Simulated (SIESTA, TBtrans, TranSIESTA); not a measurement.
# Ru chain with one bond drawn out by 0.3 Å: electron transport, first of a series, part 3 of 3

Aim: the trend of the conductance over a series that starts from Ru chain with one bond drawn out by 0.3 Å. The current runs along the third cell vector; the first and last atoms are layers of the leads.

SIESTA 5.4.2, TranSIESTA 5.4.2 and TBtrans 5.4.2; PBE, numerical atomic orbitals (DZP), PseudoDojo norm-conserving files converted to PSML; Green functions with half-infinite leads (the session's first sound run).

So far, transmission at the Fermi level: step 4 (T(E) at 0 V, case stretch 0.3 Å) 5.38; step 6 (another cell, case stretch 0.7 Å) 3.05; step 8 (another cell, case stretch 1.2 Å) 1.26; step 10 (another cell, case stretch 1.8 Å) 0.655.

**11. The junction at zero bias, case stretch 2.5 Å**

This step: PBE, numerical atomic orbitals (DZP), PseudoDojo norm-conserving files converted to PSML; open system by non-equilibrium Green functions (TranSIESTA 5.4.2).

Changed here: stretch 2.5 Å.

The input, DEV.fdf:

```
SystemLabel DEV
NumberOfAtoms 12
NumberOfSpecies 1
%block ChemicalSpeciesLabel
  1 44 Ru
%endblock ChemicalSpeciesLabel
LatticeConstant 1.0 Ang
%block LatticeVectors
  9.000000 0.000000 0.000000
  0.000000 9.000000 0.000000
  0.000000 0.000000 29.500000
%endblock LatticeVectors
AtomicCoordinatesFormat Ang
%block AtomicCoordinatesAndAtomicSpecies
  4.500000 4.500000 1.125000 1
  4.500000 4.500000 3.375000 1
  4.500000 4.500000 5.625000 1
  4.500000 4.500000 7.875000 1
  4.500000 4.500000 10.125000 1
  4.500000 4.500000 12.375000 1
  4.500000 4.500000 17.125000 1
  4.500000 4.500000 19.375000 1
  4.500000 4.500000 21.625000 1
  4.500000 4.500000 23.875000 1
  4.500000 4.500000 26.125000 1
  4.500000 4.500000 28.375000 1
%endblock AtomicCoordinatesAndAtomicSpecies
XC.Functional GGA
XC.Authors PBE
PAO.BasisSize DZP
PAO.EnergyShift 0.01 Ry
PAO.SplitNorm 0.15
Mesh.Cutoff 300 Ry
ElectronicTemperature 300 K
Spin non-polarized
MaxSCFIterations 200
SCF.MustConverge true
SCF.DM.Tolerance 0.002
SCF.H.Tolerance 0.03 eV
TS.SCF.DM.Tolerance 0.0001
TS.SCF.H.Tolerance 2.205e-04 Ry
SCF.Mixer.Method Pulay
SCF.Mixer.Weight 0.1
SCF.Mixer.History 10
WriteMullikenPop 1
%block kgrid.MonkhorstPack
  1 0 0 0.0
  0 1 0 0.0
  0 0 6 0.0
%endblock kgrid.MonkhorstPack
%block TS.Elecs
  Left
  Right
%endblock TS.Elecs
%block TS.Elec.Left
  HS ELEC.TSHS
  DM-init bulk
  chemical-potential Left
  semi-inf-direction -A3
  electrode-position 1
  bulk true
  Eta 0.0001 eV
  Out-of-core true
  tbt.Out-of-core false
%endblock TS.Elec.Left
%block TS.Elec.Right
  HS ELEC.TSHS
  DM-init bulk
  chemical-potential Right
  semi-inf-direction +A3
  electrode-position end -1
  bulk true
  Eta 0.0001 eV
  Out-of-core true
  tbt.Out-of-core false
%endblock TS.Elec.Right
%block TS.ChemPots
  Left
  Right
%endblock TS.ChemPots
%block TS.ChemPot.Left
  mu V/2
  contour.eq
    begin
      C-Left
      T-Left
    end
%endblock TS.ChemPot.Left
%block TS.Contour.C-Left
  part circle
  from -100.0 eV + V/2 to -10 kT + V/2
  points 40
  method g-legendre
%endblock TS.Contour.C-Left
%block TS.Contour.T-Left
  part tail
  from prev to inf
  points 10
  method g-fermi
%endblock TS.Contour.T-Left
%block TS.ChemPot.Right
  mu -V/2
  contour.eq
    begin
      C-Right
      T-Right
    end
%endblock TS.ChemPot.Right
%block TS.Contour.C-Right
  part circle
  from -100.0 eV - V/2 to -10 kT - V/2
  points 40
  method g-legendre
%endblock TS.Contour.C-Right
%block TS.Contour.T-Right
  part tail
  from prev to inf
  points 10
  method g-fermi
%endblock TS.Contour.T-Right
TS.Elecs.Neglect.Principal true
TS.Contours.Eq.Pole 2.5 eV
%block TS.Contours.nEq
  neq
%endblock TS.Contours.nEq
%block TS.Contour.nEq.neq
  part line
  from -|V|/2 - 5 kT to |V|/2 + 5 kT
  delta 0.02 eV
  method mid-rule
%endblock TS.Contour.nEq.neq
SaveElectrostaticPotential true
DM.UseSaveDM true
SolutionMethod transiesta
TS.Voltage 0 eV
TS.SCF.dQ.Converge false
TS.Contours.nEq.Eta 0.005 eV
```

The run is started by

```sh
$ OMP_NUM_THREADS=1 mpirun -n 2 siesta DEV.fdf > s4.scf0.out
```

What it wrote:

```text
[...]
initatomlists: Number of atoms, orbitals, and projectors:     12   228   216
siesta: k-grid: Number of k-points = 4
ts: Voltage                                         =    0.0000 Volts
Attempting to read DM, EDM from TSDE file... Failed...
Attempting to read DM from file... Failed...
InitMesh: MESH = 96 x 96 x 320 = 2949120
[...]
iscf     Eharris(eV)        E_KS(eV)     FreeEng(eV)     dDmax    Ef(eV) dHmax(eV)
[...]
ts-scf:   13   -41763.618630   -41763.498173   -41763.498173  0.006049 -4.305571  0.096038
[...]
ts-q:    63.035    63.093     0.933    63.093     0.933 -0.526E-02
ts-scf:   16   -41763.523404   -41763.523436   -41763.523436  0.000094 -4.305571  0.002789
[...]
SCF Convergence by DM+H criterion
max |DM_out - DM_in|         :     0.0000936174
max |H_out - H_in|      (eV) :     0.0027888398
     Q(TS) - Q(dev)          :    -0.0052581890
SCF cycle converged after 16 iterations
Total charge                  [Q]  :    191.99474
Excess charge                [dQ]  : -5.25819E-03
siesta:         Total =  -32935.353727
siesta:         Fermi =      -4.305571
dhscf: Vacuum level (max, mean) =    0.046956   -0.088876 eV
Job completed
```

Elapsed: 2 min, on 2 MPI ranks of Arm Neoverse N1, shared host; peak memory 0.81 GiB.

The open region is not held to a fixed charge; it ends 0.0053 electron under neutrality, which is small. The largest force on an atom between the electrode layers and over 3 Å from them is 2.5 eV/Å, so this geometry lies well off its minimum at this level.

**12. T(E) at 0 V, case stretch 2.5 Å**

This step: PBE, numerical atomic orbitals (DZP), PseudoDojo norm-conserving files converted to PSML; open system by non-equilibrium Green functions (TBtrans 5.4.2).

The input, TBT.fdf:

```
TS.Voltage 0 eV
%block TBT.k
  1 0 0 0.0
  0 1 0 0.0
  0 0 1 0.0
%endblock TBT.k
%block TBT.Contour.line
  from -2.0125 eV to 2.0125 eV
  delta 0.025 eV
  method mid-rule
%endblock TBT.Contour.line
TBT.T.Bulk true
TBT.DOS.Gf true
TBT.T.Eig 3
TBT.Elecs.Eta 0.0001 eV
TBT.DOS.A true
TBT.Current.Orb true
%include DEV.fdf
```

The run is started by

```sh
$ OMP_NUM_THREADS=1 mpirun -n 2 tbtrans TBT.fdf > s4.tbt0.out
```

What it wrote:

```text
[set-up: chosen lines alone; mixer, timer, moment and ruler lines and repeats of a warning are left out throughout]
                           *  WELCOME TO TBtrans  *
reinit: Reading from file TBT.fdf
reinit: System Label: DEV
tbt: Number of transport k-points = 1
tbt: Electronic temperature (reference)             =  300.0000 K
tbt: No applied bias
tbt:           >> Electrodes <<
tbt: >> Left
tbt:   Chemical shift                               =    0.000000 eV
tbt:   Electronic temperature                       =  300.000000 K
[...]
tbt:   Chemical shift                               =    0.000000 eV
tbt:   Electronic temperature                       =  300.000000 K
tbt:   Electrode self-energy imaginary Eta          =  0.1000E-03 eV
ts:              >> TBtrans contour <<
 Left principal cell is perfect!
 Right principal cell is perfect!
Region (4): [A]-device
  [ 5 -- 8 ]
  [ 1 -- 4 ]
  [ 5 -- 6 ]
  [ 9 -- 12 ]
  [ 7 -- 8 ]
Region (3): [TRI] device region
tbt: [memory] sum of electrode and sparse: 0.993 MB
tbt: Estimated file size of DEV.TBT.nc: 2.232 MB
[...]
Currents (ensure entire Fermi function window):
Left -> Right, V [V] / I [A]:  0.00000     V /  0.00000     A
Left -> Right, V [V] / P [W]:  0.00000     V /  0.00000     W
```

Wall time 7.5 s (2 MPI ranks); peak memory 0.2 GiB.

One spin. Transmission against energy, zero at the Fermi level:

```csv
energy (eV),transmission
-2.0000,0.00342
-1.7500,0.00424
-1.5000,0.00551
-1.2500,0.0584
-1.0000,0.0905
-0.7500,0.120
-0.5000,0.159
-0.2500,0.206
0.0000,0.259
0.2500,0.312
0.5000,0.362
0.7500,0.408
1.0000,0.452
1.2500,0.495
1.5000,0.538
1.7500,0.588
2.0000,0.639
```

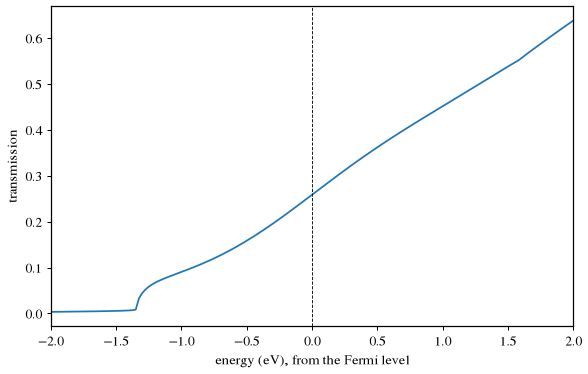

Transmission, plotted against energy.

The conductance is 0.259 G0, 0.048 times that of the case stretch 0.3 Å. At the Fermi level one eigenchannel carries it, with T = 0.26. The thermopower is negative, since T(E) rises through the Fermi level. By hand: Mott's formula S = −(π²k²T/3e) d ln T/dE has the factor 7.33 µV/K × eV at 300 K; T(−0.05 eV) = 0.2480 and T(+0.05 eV) = 0.2696 give a slope of 0.834 per eV and S ≈ -6.11 µV/K, against -6.10 from the full integral.

**13. Self-consistent junction, 0 V, case stretch 3.2 Å**

This step: PBE, numerical atomic orbitals (DZP), PseudoDojo norm-conserving files converted to PSML; open system by non-equilibrium Green functions (TranSIESTA 5.4.2).

Changed here: stretch 3.2 Å.

DEV.fdf, as its differences from that of step 11:

```diff
@@ -10,3 +10,3 @@
   0.000000 9.000000 0.000000
-  0.000000 0.000000 29.500000
+  0.000000 0.000000 30.200000
 %endblock LatticeVectors
@@ -20,8 +20,8 @@
   4.500000 4.500000 12.375000 1
-  4.500000 4.500000 17.125000 1
-  4.500000 4.500000 19.375000 1
-  4.500000 4.500000 21.625000 1
-  4.500000 4.500000 23.875000 1
-  4.500000 4.500000 26.125000 1
-  4.500000 4.500000 28.375000 1
+  4.500000 4.500000 17.825000 1
+  4.500000 4.500000 20.075000 1
+  4.500000 4.500000 22.325000 1
+  4.500000 4.500000 24.575000 1
+  4.500000 4.500000 26.825000 1
+  4.500000 4.500000 29.075000 1
 %endblock AtomicCoordinatesAndAtomicSpecies
@@ -48,3 +48,3 @@
   0 1 0 0.0
-  0 0 6 0.0
+  0 0 5 0.0
 %endblock kgrid.MonkhorstPack
```

The run is started by

```sh
$ OMP_NUM_THREADS=1 mpirun -n 2 siesta DEV.fdf > s5.scf0.out
```

What it wrote:

```text
[...]
initatomlists: Number of atoms, orbitals, and projectors:     12   228   216
siesta: k-grid: Number of k-points = 3
ts: Voltage                                         =    0.0000 Volts
Attempting to read DM, EDM from TSDE file... Failed...
Attempting to read DM from file... Failed...
InitMesh: MESH = 96 x 96 x 320 = 2949120
[...]
iscf     Eharris(eV)        E_KS(eV)     FreeEng(eV)     dDmax    Ef(eV) dHmax(eV)
[...]
ts-scf:   15   -41763.417308   -41763.481634   -41763.481634  0.002619 -4.310898  0.119102
[...]
ts-q:    63.031    63.093     0.932    63.093     0.932 -0.107E-01
ts-scf:   18   -41763.542890   -41763.543016   -41763.543016  0.000063 -4.310898  0.001409
[...]
SCF Convergence by DM+H criterion
max |DM_out - DM_in|         :     0.0000630365
max |H_out - H_in|      (eV) :     0.0014086517
     Q(TS) - Q(dev)          :    -0.0107083295
SCF cycle converged after 18 iterations
Total charge                  [Q]  :    191.98929
Excess charge                [dQ]  : -1.07083E-02
siesta:         Total =  -32935.373307
siesta:         Fermi =      -4.310898
dhscf: Vacuum level (max, mean) =    0.046956   -0.134466 eV
Job completed
```

It took 1.7 min on 2 MPI ranks; peak memory 0.79 GiB.

The open region is not held to a fixed charge; it ends 0.011 electron under neutrality, which is small. The largest force on an atom between the electrode layers and over 3 Å from them is 2.6 eV/Å, so this geometry lies well off its minimum at this level.

**14. T(E) at 0 V, case stretch 3.2 Å**

This step: PBE, numerical atomic orbitals (DZP), PseudoDojo norm-conserving files converted to PSML; open system by non-equilibrium Green functions (TBtrans 5.4.2).

TBT.fdf is that of step 12.

The run is started by

```sh
$ OMP_NUM_THREADS=1 mpirun -n 2 tbtrans TBT.fdf > s5.tbt0.out
```

What it wrote:

```text
[set-up: chosen lines alone; mixer, timer, moment and ruler lines and repeats of a warning are left out throughout]
                           *  WELCOME TO TBtrans  *
reinit: Reading from file TBT.fdf
reinit: System Label: DEV
tbt: Number of transport k-points = 1
tbt: Electronic temperature (reference)             =  300.0000 K
tbt: No applied bias
tbt:           >> Electrodes <<
tbt: >> Left
tbt:   Chemical shift                               =    0.000000 eV
tbt:   Electronic temperature                       =  300.000000 K
[...]
tbt:   Chemical shift                               =    0.000000 eV
tbt:   Electronic temperature                       =  300.000000 K
tbt:   Electrode self-energy imaginary Eta          =  0.1000E-03 eV
ts:              >> TBtrans contour <<
 Left principal cell is perfect!
 Right principal cell is perfect!
Region (4): [A]-device
  [ 5 -- 8 ]
  [ 1 -- 4 ]
  [ 5 -- 6 ]
  [ 9 -- 12 ]
  [ 7 -- 8 ]
Region (3): [TRI] device region
tbt: [memory] sum of electrode and sparse: 0.989 MB
tbt: Estimated file size of DEV.TBT.nc: 2.191 MB
[...]
Currents (ensure entire Fermi function window):
Left -> Right, V [V] / I [A]:  0.00000     V /  0.00000     A
Left -> Right, V [V] / P [W]:  0.00000     V /  0.00000     W
```

The job ended after 7.5 s (2 MPI ranks; peak memory 0.2 GiB).

One spin. Transmission against energy, zero at the Fermi level:

```csv
energy (eV),transmission
-2.000,3.2e-4
-1.800,3.8e-4
-1.600,4.7e-4
-1.400,6.4e-4
-1.200,0.0126
-1.000,0.0177
-0.800,0.0232
-0.600,0.0306
-0.400,0.0404
-0.200,0.0527
0.000,0.0670
0.200,0.0823
0.400,0.0979
0.600,0.113
0.800,0.128
1.000,0.142
1.200,0.158
1.400,0.174
1.600,0.189
1.800,0.215
2.000,0.244
```

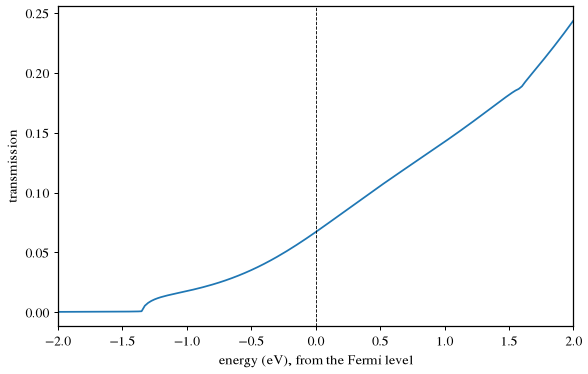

Transmission, plotted against energy.

The conductance is 0.0670 G0, 0.012 times that of the case stretch 0.3 Å. At the Fermi level one eigenchannel carries it, with T = 0.067. The thermopower is negative, since T(E) rises through the Fermi level. By hand: Mott's formula S = −(π²k²T/3e) d ln T/dE has the factor 7.33 µV/K × eV at 300 K; T(−0.05 eV) = 0.06327 and T(+0.05 eV) = 0.07076 give a slope of 1.12 per eV and S ≈ -8.20 µV/K, against -8.18 from the full integral.

**15. Side by side**

The series side by side:

```csv
case,conductance (G₀),thermopower (μV/K)
stretch 0.3 Å,5.361,0.3349
stretch 0.7 Å,2.990,0.7515
stretch 1.2 Å,1.256,-1.124
stretch 1.8 Å,0.6549,-3.311
stretch 2.5 Å,0.2588,-6.101
stretch 3.2 Å,0.06700,-8.177
```

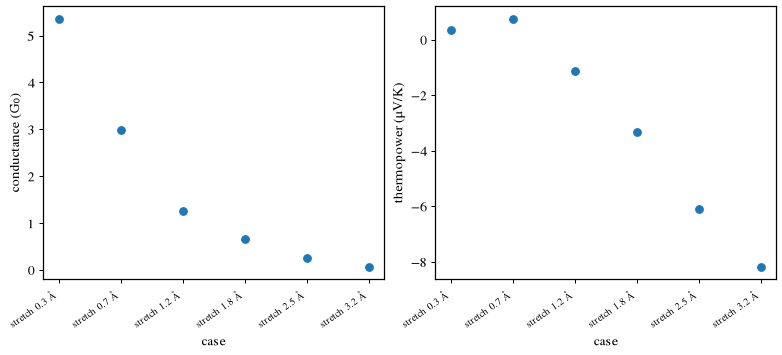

The series as plots.

The runs together. The transmission by energy, zero at the Fermi level:

```csv
energy (eV),stretch 0.3 Å,stretch 0.7 Å,stretch 1.2 Å,stretch 1.8 Å,stretch 2.5 Å,stretch 3.2 Å
-2.0000,2.05,0.721,0.184,0.0314,0.00342,3.2e-4
-1.7500,2.20,0.842,0.224,0.0391,0.00424,4.0e-4
-1.5000,2.34,1.01,0.288,0.0511,0.00551,5.3e-4
-1.2500,2.77,1.47,0.734,0.256,0.0584,0.0107
-1.0000,3.40,1.67,0.844,0.348,0.0905,0.0177
-0.7500,3.77,1.84,0.930,0.418,0.120,0.0248
-0.5000,4.28,2.05,1.02,0.495,0.159,0.0352
-0.2500,4.99,2.41,1.13,0.576,0.206,0.0494
0.0000,5.38,3.05,1.26,0.655,0.259,0.0670
0.2500,3.59,2.31,1.25,0.723,0.312,0.0862
0.5000,3.60,2.34,1.29,0.781,0.362,0.105
0.7500,3.58,2.31,1.31,0.829,0.408,0.124
0.9000,3.54,2.26,1.31,0.854,0.435,0.135
1.0000,3.51,2.22,1.31,0.869,0.452,0.142
1.2500,3.36,2.08,1.30,0.904,0.495,0.162
1.5000,2.96,1.91,1.28,0.934,0.538,0.182
1.7500,2.59,1.76,1.25,0.958,0.588,0.209
2.0000,2.31,1.48,1.15,0.961,0.639,0.244
```

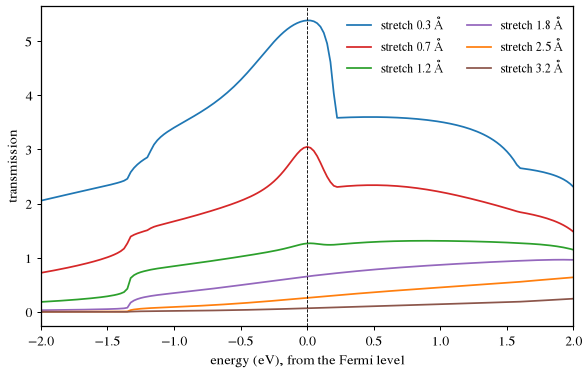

Transmission, plotted against energy.

**16. Trend over the series**

This step: conductance over a series of junctions (SIESTA post-processed).

The members are gathered to read the trend.

Table of conductance by stretch:

```csv
stretch (Å),"conductance (G0 = 2e²/h, a cell)"
0.30,5.36
0.70,2.99
1.20,1.26
1.80,0.655
2.50,0.259
3.20,0.0670
```

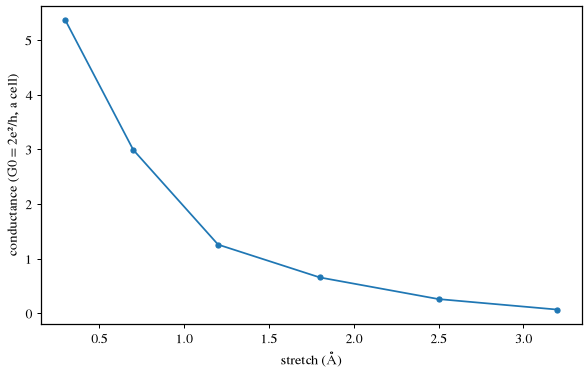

Conductance against stretch.

The thermopower by stretch:

```csv
stretch (Å),thermopower (μV/K)
0.30,0.335
0.70,0.752
1.20,-1.12
1.80,-3.31
2.50,-6.10
3.20,-8.18
```

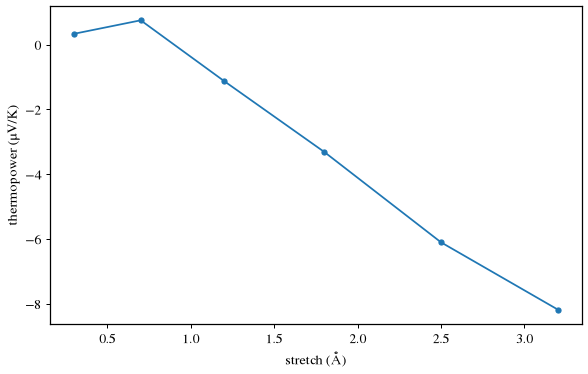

Thermopower, plotted against stretch.

**17. What came out**

```json
{"conductance, stretch 0.3 Å": "5.36 G₀", "conductance, stretch 3.2 Å": "0.0670 G₀"}
```

In words: The conductance goes from 5.36 to 0.0670 G0 as the stretch goes from 0.3 to 3.2 Å, falling at every step. In the case stretch 0.3 Å the junction passes 89 % of what the lead's channels allow, close to ballistic. The geometry stands as built, unrelaxed; at zero bias the first case bears forces up to 0.59 eV/Å on atoms away from the electrode layers. No spin polarisation was allowed, although thin structures of Ru can carry moments. The leads are evenly spaced chains of single atoms, an idealisation: real ones can dimerise or buckle, and some carry moments. Of the session's 22 records, 8 are not shown: repeated electrode runs and relaxations, cycles of the same form as earlier ones, some side tests of settings, or summaries that rest on unsound runs.

[Logs are printed without paths, hosts, clocks, repeated set-up lines and the standing remarks that a program may print on its own settings, such as how far it seeks lower states.]

[Hosts, paths, dates, database ids (printed as entryN), source tags and the programs' standing remarks are cut or masked in the printed files.]

[The hand estimate by Mott's formula is printed only where it lies within 25 % of the full integral.]
